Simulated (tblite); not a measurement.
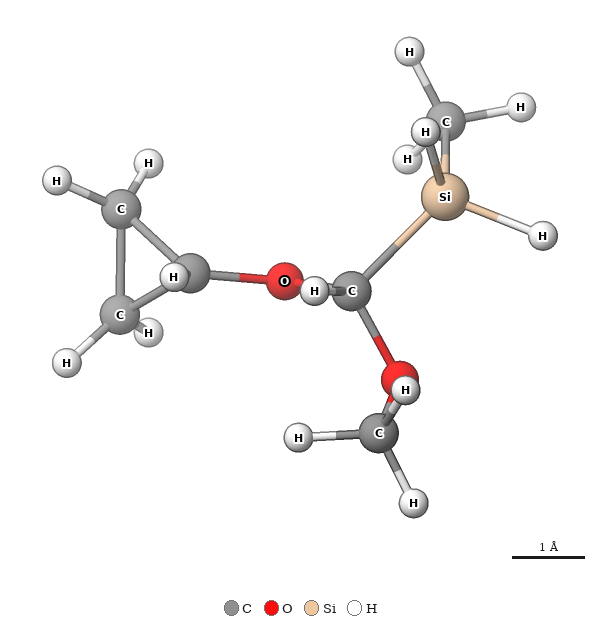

**Figure 1.** The starting structure (ball-and-stick view, seen at a tilt). Bond lengths as drawn: C–C 1.49 to 1.51 Å, C–H 1.10 to 1.12 Å, C–O 1.35 to 1.42 Å, C–Si 1.85 to 1.87 Å and H–Si 1.47 to 1.48 Å.

**Geometry relaxation of C$_{6}$H$_{14}$O$_{2}$Si (part 1 of 3)**

- system: C$_{6}$H$_{14}$O$_{2}$Si
- method: GFN2-xTB geometry optimisation, gas phase (tblite 0.8.0)

It belongs to a series of runs on one base structure; here: H on C replaced by OCH3.

Input file:
```
{"job": {"kind": "relax", "xc": "GFN2-xTB", "basis": "xTB"}, "charge": 0, "multiplicity": 1}
C     -0.764700     0.586600    -2.733300
O     -0.773200    -0.494100    -1.839900
C     -0.615700     0.094800    -0.559100
O      0.543300    -0.342000    -0.017300
C      1.482800     0.633500     0.280200
C      2.902400     0.129100     0.157800
C      2.356600     0.503600     1.494400
Si    -2.139300    -0.324500     0.405800
C     -1.826400    -1.596800     1.736900
H      0.224200     1.076700    -2.552500
H     -1.603800     1.238200    -2.429100
H     -0.856200     0.158200    -3.741600
H     -0.568000     1.206000    -0.660400
H      1.254700     1.696000     0.041100
H      3.551400     0.803800    -0.424900
H      3.032400    -0.974800     0.053500
H      2.176600    -0.340300     2.199600
H      2.815700     1.394300     1.958100
H     -3.254100    -0.795700    -0.450700
H     -2.618800     0.891300     1.078800
H     -0.888700    -2.130200     1.523000
H     -2.667500    -2.333700     1.769800
H     -1.768300    -1.052800     2.719700
```

The first line tells a small driver script what to run in tblite; the rest is the geometry in Å.

Hardware: 1 CPU thread, shared host.

Command:
```bash
OMP_NUM_THREADS=1 python <driver script> task.json out
```

Log:
```
step      E/eV     max force
  0    -809.84899    2.044
  1    -810.09799    1.030
  2    -810.26088    0.732
  3    -810.35379    0.722
  4    -810.48704    0.640
  5    -810.55532    0.458
  6    -810.59531    0.349
  7    -810.61785    0.340
  8    -810.63919    0.362
  9    -810.65966    0.332
 10    -810.67723    0.258
 11    -810.68910    0.241
 12    -810.69752    0.185
 13    -810.70558    0.210
 14    -810.71261    0.164
 15    -810.71740    0.141
 16    -810.72074    0.143
 17    -810.72390    0.149
 18    -810.72759    0.170
 19    -810.73161    0.147
 20    -810.73531    0.122
 21    -810.73849    0.113
 22    -810.74153    0.116
 23    -810.74462    0.133
 24    -810.74763    0.130
 25    -810.75047    0.154
 26    -810.75322    0.159
 27    -810.75618    0.137
 28    -810.75965    0.141
 29    -810.76373    0.133
 30    -810.76829    0.179
 31    -810.77298    0.217
 32    -810.77749    0.184
 33    -810.78187    0.142
 34    -810.78617    0.180
 35    -810.79051    0.188
 36    -810.79514    0.177
 37    -810.80036    0.167
 38    -810.80617    0.172
 39    -810.81221    0.178
 40    -810.81812    0.182
 41    -810.82446    0.188
 42    -810.82946    0.237
 43    -810.83567    0.304
 44    -810.84363    0.248
 45    -810.85351    0.220
 46    -810.86204    0.196
 47    -810.87532    0.233
 48    -810.88999    0.232
 49    -810.90429    0.274
 50    -810.90786    0.425
 51    -810.91661    0.357
 52    -810.92188    0.217
 53    -810.92790    0.152
 54    -810.93450    0.140
 55    -810.93672    0.126
 56    -810.93992    0.104
 57    -810.94228    0.088
 58    -810.94388    0.073
 59    -810.94482    0.063
 60    -810.94555    0.063
 61    -810.94630    0.060
 62    -810.94732    0.076
 63    -810.94852    0.088
 64    -810.94973    0.076
 65    -810.95086    0.068
 66    -810.95186    0.060
 67    -810.95270    0.065
 68    -810.95343    0.053
 69    -810.95421    0.061
 70    -810.95512    0.066
 71    -810.95610    0.067
 72    -810.95699    0.067
 73    -810.95779    0.069
 74    -810.95872    0.070
 75    -810.95994    0.078
 76    -810.96132    0.081
 77    -810.96265    0.073
 78    -810.96397    0.077
 79    -810.96547    0.086
 80    -810.96727    0.089
 81    -810.96908    0.088
 82    -810.97039    0.070
 83    -810.97115    0.060
 84    -810.97159    0.041
 85    -810.97195    0.034
 86    -810.97231    0.034
 87    -810.97266    0.044
 88    -810.97311    0.048
 89    -810.97368    0.045
 90    -810.97418    0.050
 91    -810.97451    0.045
 92    -810.97476    0.034
 93    -810.97504    0.034
 94    -810.97538    0.045
 95    -810.97575    0.051
 96    -810.97612    0.054
 97    -810.97658    0.051
 98    -810.97730    0.067
 99    -810.97842    0.071
100    -810.97980    0.079
101    -810.98112    0.079
102    -810.98220    0.099
103    -810.98318    0.083
104    -810.98438    0.089
105    -810.98594    0.120
106    -810.98806    0.122
107    -810.98977    0.118
108    -810.99121    0.084
109    -810.99211    0.074
110    -810.99321    0.072
111    -810.99403    0.054
112    -810.99484    0.060
113    -810.99529    0.051
114    -810.99572    0.043
115    -810.99612    0.037
116    -810.99658    0.031
117    -810.99693    0.032
118    -810.99714    0.031
119    -810.99727    0.023
120    -810.99740    0.023
121    -810.99755    0.024
122    -810.99774    0.032
123    -810.99793    0.036
124    -810.99812    0.035
125    -810.99830    0.033
126    -810.99850    0.034
127    -810.99873    0.035
128    -810.99902    0.037
129    -810.99938    0.040
130    -810.99976    0.047
131    -811.00013    0.039
132    -811.00051    0.037
133    -811.00096    0.044
134    -811.00146    0.048
135    -811.00194    0.054
136    -811.00239    0.056
137    -811.00287    0.050
138    -811.00346    0.050
139    -811.00405    0.057
140    -811.00448    0.040
141    -811.00485    0.037
142    -811.00509    0.033
143    -811.00529    0.029
144    -811.00560    0.029
145    -811.00594    0.030
146    -811.00629    0.041
147    -811.00664    0.051
148    -811.00705    0.057
149    -811.00749    0.057
150    -811.00807    0.047
151    -811.00854    0.038
152    -811.00887    0.038
153    -811.00952    0.049
154    -811.00999    0.040
155    -811.01042    0.054
156    -811.00999    0.133
157    -811.01100    0.041
158    -811.01123    0.035
159    -811.01166    0.028
160    -811.01207    0.051
161    -811.01229    0.031
162    -811.01253    0.029
163    -811.01282    0.041
164    -811.01306    0.026
165    -811.01321    0.055
166    -811.01349    0.034
167    -811.01365    0.021
168    -811.01377    0.021
169    -811.01390    0.023
170    -811.01409    0.025
171    -811.01430    0.031
172    -811.01450    0.036
173    -811.01468    0.037
174    -811.01489    0.038
175    -811.01517    0.031
176    -811.01548    0.030
177    -811.01578    0.026
178    -811.01601    0.026
179    -811.01615    0.021
180    -811.01627    0.024
181    -811.01638    0.023
182    -811.01652    0.021
183    -811.01659    0.017
184    -811.01669    0.021
185    -811.01676    0.020
186    -811.01684    0.020
187    -811.01693    0.018
188    -811.01702    0.019
189    -811.01712    0.020
190    -811.01719    0.016
191    -811.01725    0.013
192    -811.01730    0.016
193    -811.01735    0.017
194    -811.01741    0.016
195    -811.01746    0.015
196    -811.01750    0.013
197    -811.01755    0.015
198    -811.01761    0.016
199    -811.01768    0.015
200    -811.01775    0.016
201    -811.01780    0.017
202    -811.01787    0.017
203    -811.01793    0.014
204    -811.01799    0.017
205    -811.01804    0.019
206    -811.01808    0.016
207    -811.01813    0.016
208    -811.01818    0.014
209    -811.01823    0.014
210    -811.01826    0.012
211    -811.01828    0.011
212    -811.01831    0.012
213    -811.01834    0.011
214    -811.01836    0.015
215    -811.01839    0.011
216    -811.01840    0.008
```

Trajectory as extended XYZ (Å, eV, eV/Å), 21 of the 217 frames kept, from step=0 to step=216:
```
23
Properties=species:S:1:pos:R:3:forces:R:3 step=0 energy=-809.84899
C    -0.7647    0.5866   -2.7333    0.5400  -0.4620  -0.2290
O    -0.7732   -0.4941   -1.8399   -0.1330   0.5230  -0.0410
C    -0.6157    0.0948   -0.5591   -0.5720   0.6110  -0.5140
O     0.5433   -0.3420   -0.0173    0.7930  -0.2050   1.2440
C     1.4828    0.6335    0.2802    1.1050   0.1080   0.2560
C     2.9024    0.1291    0.1578    0.2900  -0.1910  -0.7890
C     2.3566    0.5036    1.4944    0.4120  -0.2330   1.2060
Si   -2.1393   -0.3245    0.4058   -1.9400  -0.3390   0.5460
C    -1.8264   -1.5968    1.7369   -0.1630  -0.4180   0.8540
H     0.2242    1.0767   -2.5525   -0.6610   0.1830  -0.8400
H    -1.6038    1.2382   -2.4291    0.2650   0.0920  -0.7460
H    -0.8562    0.1582   -3.7416   -0.0260   0.4700   0.2380
H    -0.5680    1.2060   -0.6604   -0.0630  -0.4090   0.0310
H     1.2547    1.6960    0.0411   -0.0120  -0.9200  -0.3320
H     3.5514    0.8038   -0.4249    0.0550  -0.7330   0.7000
H     3.0324   -0.9748    0.0535   -0.1210   1.2650  -0.4720
H     2.1766   -0.3403    2.1996    0.1510   0.8710  -0.6340
H     2.8157    1.3943    1.9581   -0.7480  -0.4660  -0.1500
H    -3.2541   -0.7957   -0.4507    0.3370   0.2060  -0.0460
H    -2.6188    0.8913    1.0788   -0.0190   0.2010  -0.0250
H    -0.8887   -2.1302    1.5230   -0.4080   0.1260   0.4100
H    -2.6675   -2.3337    1.7698    0.8550   0.6450   0.1800
H    -1.7683   -1.0528    2.7197    0.0640  -0.9230  -0.8460
23
Properties=species:S:1:pos:R:3:forces:R:3 step=11 energy=-810.68910
C    -0.7353    0.6092   -2.8110    0.0710  -0.1000   0.0610
O    -0.7204   -0.3922   -1.8292   -0.0100  -0.0040   0.2160
C    -0.6683    0.1251   -0.5062   -0.0660   0.1110   0.2030
O     0.4578   -0.3075    0.2090   -0.0430  -0.0110  -0.1600
C     1.5291    0.5938    0.2950   -0.0510  -0.0260   0.0530
C     2.9393    0.1180    0.1407    0.0060   0.0030   0.0390
C     2.4058    0.4872    1.5014    0.1010  -0.0520  -0.0120
Si   -2.2579   -0.3425    0.4800    0.0190   0.0420  -0.0200
C    -1.8510   -1.6371    1.8013    0.0070   0.0290  -0.0770
H     0.2084    1.1636   -2.7883   -0.0080   0.1490  -0.1690
H    -1.5778    1.2976   -2.6471    0.1040  -0.0400  -0.1020
H    -0.8514    0.1051   -3.7677    0.0130   0.0230  -0.0350
H    -0.6214    1.2224   -0.5674   -0.0890   0.0800  -0.0760
H     1.2689    1.5876   -0.0629    0.0890   0.0230   0.0130
H     3.6736    0.7671   -0.3111   -0.0710   0.0480  -0.0900
H     3.0819   -0.9267   -0.0883   -0.0050  -0.0010   0.1040
H     2.2207   -0.3168    2.1931   -0.1030  -0.0600  -0.0010
H     2.7337    1.3980    1.9783    0.0990   0.0090  -0.0680
H    -3.2595   -0.7559   -0.5047   -0.0220  -0.0320   0.0150
H    -2.6996    0.9300    1.0926   -0.0450  -0.1080   0.0270
H    -0.9185   -2.1332    1.5527    0.0350  -0.0520   0.0280
H    -2.6286   -2.3905    1.8719   -0.0200   0.0110   0.0480
H    -1.7344   -1.1753    2.7777   -0.0120  -0.0430   0.0030
23
Properties=species:S:1:pos:R:3:forces:R:3 step=22 energy=-810.74153
C    -0.7073    0.6118   -2.8401    0.0390  -0.0580   0.0510
O    -0.7132   -0.3258   -1.7938   -0.0210  -0.0070   0.0410
C    -0.6987    0.2066   -0.4747    0.0360   0.0530  -0.0260
O     0.4205   -0.2385    0.2399    0.0260  -0.0240   0.0770
C     1.5366    0.6074    0.3060   -0.0120   0.0480   0.0110
C     2.9347    0.0950    0.1390   -0.0680  -0.0110  -0.0860
C     2.4320    0.4803    1.5002   -0.1070   0.0330   0.0300
Si   -2.2757   -0.3490    0.4942    0.0390  -0.0130  -0.0340
C    -1.8450   -1.6565    1.7982   -0.0050  -0.0220   0.0380
H     0.2280    1.1858   -2.8817   -0.0340  -0.0110   0.0570
H    -1.5545    1.3056   -2.7456    0.0720  -0.0320  -0.0550
H    -0.8078    0.0332   -3.7589   -0.0210   0.0530   0.0310
H    -0.6694    1.3048   -0.5410   -0.0410   0.0620  -0.0260
H     1.3323    1.6089   -0.0623   -0.0230   0.0550  -0.0300
H     3.6314    0.7517   -0.3585    0.0840  -0.0230   0.0090
H     3.0906   -0.9509   -0.0595   -0.0640  -0.0650  -0.0410
H     2.1921   -0.3194    2.1815    0.0540  -0.0320   0.0260
H     2.8034    1.3739    1.9759    0.0260   0.0250  -0.0100
H    -3.2645   -0.7927   -0.4956    0.0450   0.0000   0.0270
H    -2.7924    0.8660    1.1593   -0.0080  -0.0540  -0.0170
H    -0.9220   -2.1790    1.5649   -0.0150   0.0200  -0.0750
H    -2.6375   -2.3937    1.8869   -0.0080   0.0000  -0.0010
H    -1.7184   -1.1986    2.7758    0.0050   0.0050   0.0020
23
Properties=species:S:1:pos:R:3:forces:R:3 step=32 energy=-810.77749
C    -0.6553    0.5903   -2.8259    0.0280  -0.0180   0.0420
O    -0.7379   -0.2836   -1.7297    0.0180  -0.0370  -0.0250
C    -0.7392    0.3116   -0.4379    0.0820  -0.0490  -0.0430
O     0.3702   -0.0869    0.3171    0.0460  -0.0800   0.0890
C     1.5366    0.6954    0.3190   -0.0550   0.0110   0.0040
C     2.8842    0.0673    0.1084   -0.1390  -0.0030  -0.1200
C     2.4617    0.4936    1.4831   -0.1220   0.0610  -0.0170
Si   -2.2848   -0.3580    0.5056   -0.0260  -0.0050   0.0030
C    -1.8318   -1.6826    1.7816   -0.0090   0.0080   0.0130
H     0.2911    1.1472   -2.8336   -0.0520  -0.0130  -0.0270
H    -1.4957    1.2989   -2.8257    0.0830  -0.0050   0.0050
H    -0.7221   -0.0334   -3.7196    0.0550   0.0520   0.0830
H    -0.7427    1.4070   -0.5565   -0.0480   0.0050   0.0680
H     1.3640    1.7020   -0.0570    0.0700   0.0270   0.0570
H     3.6493    0.6385   -0.3968   -0.0560  -0.0400  -0.0500
H     2.8960   -0.9914   -0.0919    0.0650  -0.0200  -0.0380
H     2.2031   -0.2959    2.1717   -0.0350   0.0800   0.0310
H     2.9150    1.3611    1.9368    0.0470  -0.0250  -0.0020
H    -3.2108   -0.8723   -0.5063   -0.0050   0.0380  -0.0350
H    -2.9069    0.7668    1.2216   -0.0270   0.0810  -0.0300
H    -0.9370   -2.2279    1.4963   -0.0510  -0.0060   0.0170
H    -2.6525   -2.3864    1.8928    0.0630  -0.0320  -0.0020
H    -1.6593   -1.2344    2.7570    0.0700  -0.0300  -0.0230
23
Properties=species:S:1:pos:R:3:forces:R:3 step=43 energy=-810.83567
C    -0.4894    0.5512   -2.7280   -0.0110  -0.0070   0.0470
O    -0.6791   -0.2583   -1.5979    0.0640  -0.1840   0.0350
C    -0.8031    0.3930   -0.3451    0.1410   0.0380   0.0630
O     0.2711    0.1541    0.5226   -0.0680   0.0230  -0.0040
C     1.4932    0.8274    0.3485   -0.2330   0.0560  -0.0180
C     2.7029    0.0109    0.0145   -0.0360   0.0270   0.0140
C     2.4969    0.5197    1.4160   -0.0950   0.1030  -0.1210
Si   -2.3317   -0.3796    0.5292    0.0930   0.0500  -0.0400
C    -1.7998   -1.7289    1.7405   -0.0650   0.0310  -0.0490
H     0.4598    1.0960   -2.6774    0.0130  -0.0010  -0.0990
H    -1.3139    1.2647   -2.8413    0.0080   0.0930   0.0530
H    -0.5048   -0.1177   -3.5904    0.1420   0.0310   0.0850
H    -0.9112    1.4735   -0.5122   -0.0030   0.1300  -0.0480
H     1.3869    1.8506   -0.0216    0.0260  -0.1810  -0.0190
H     3.4779    0.4557   -0.5947   -0.0220  -0.0100   0.0850
H     2.5453   -1.0378   -0.1648   -0.0200  -0.1030  -0.0350
H     2.1409   -0.1540    2.1849    0.2510  -0.0180  -0.1470
H     3.1414    1.3134    1.7555   -0.0070   0.0330   0.1140
H    -3.1451   -0.8935   -0.5588   -0.2060  -0.1370  -0.1760
H    -3.0677    0.7028    1.1795   -0.0810   0.1220   0.1730
H    -0.9801   -2.2981    1.3182    0.0480  -0.0900   0.0260
H    -2.6240   -2.4028    1.9469   -0.0200  -0.0610   0.0020
H    -1.4712   -1.3150    2.6859    0.0790   0.0540   0.0590
```

Time and hardware: the GFN2-xTB geometry optimisation behind this (23 atoms in its input) took 3.3 s of wall time on one thread of Arm Neoverse N1, with a peak memory of 0.18 GiB. The machine was shared, so the time is rough.
